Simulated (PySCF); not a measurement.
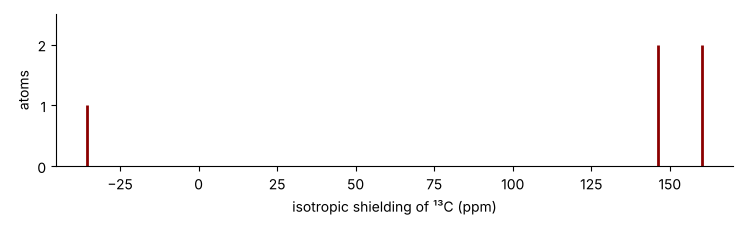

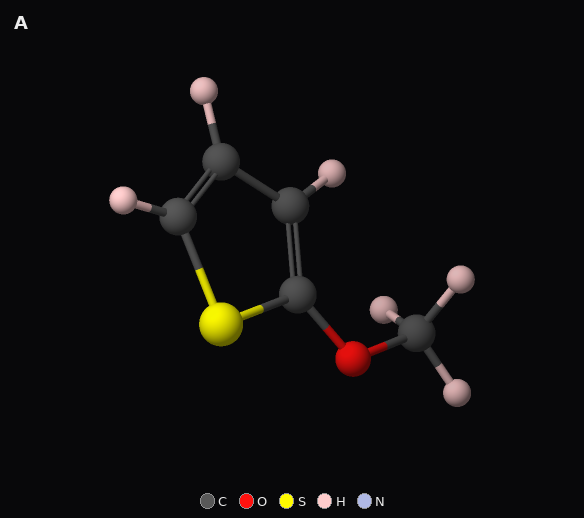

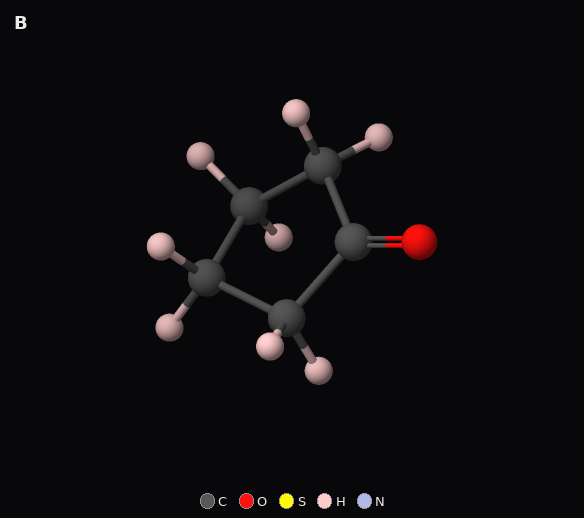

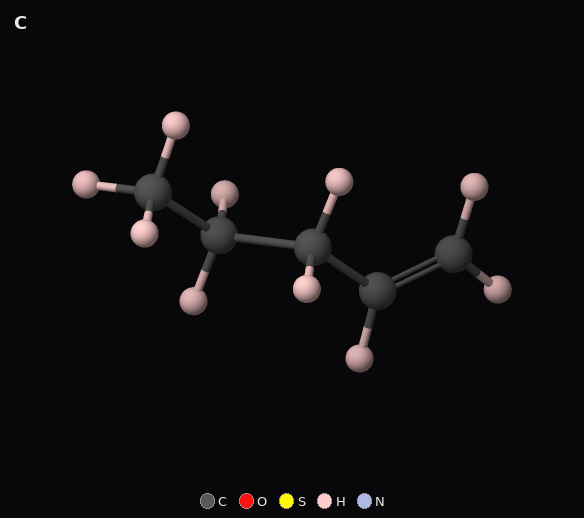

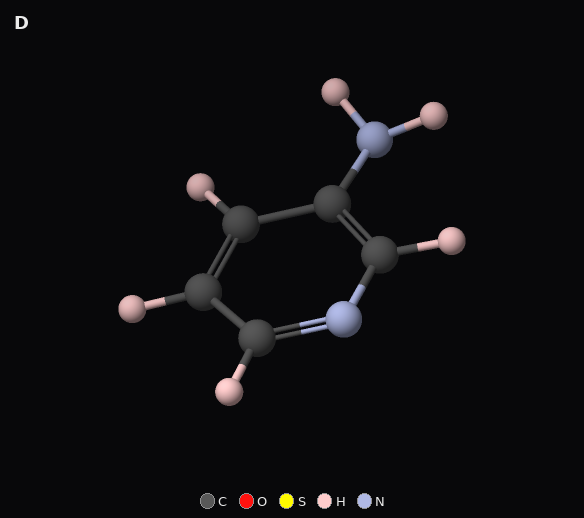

The sticks are computed shieldings of one of the molecules, for one fixed geometry (GFN2-xTB) with near-equal lines merged to their mean. Low shielding means a high chemical shift. Method: GIAO PBE0/pcSseg-1 NMR shielding, non-relativistic, gas phase (PySCF 2.14.0).

Question: Match the spectrum to a structure.

Answer: B, `O=C1CCCC1`. Its 5 C atoms give lines at −35.6, 146.3 (2 atoms), 160.4 (2 atoms) ppm.

Cost: 4 timed runs behind this (PBE0/pcSseg-1 NMR shielding; inputs of 13 to 15 atoms) took 8.6 to 16 s of wall time each, on one thread (processor not recorded).
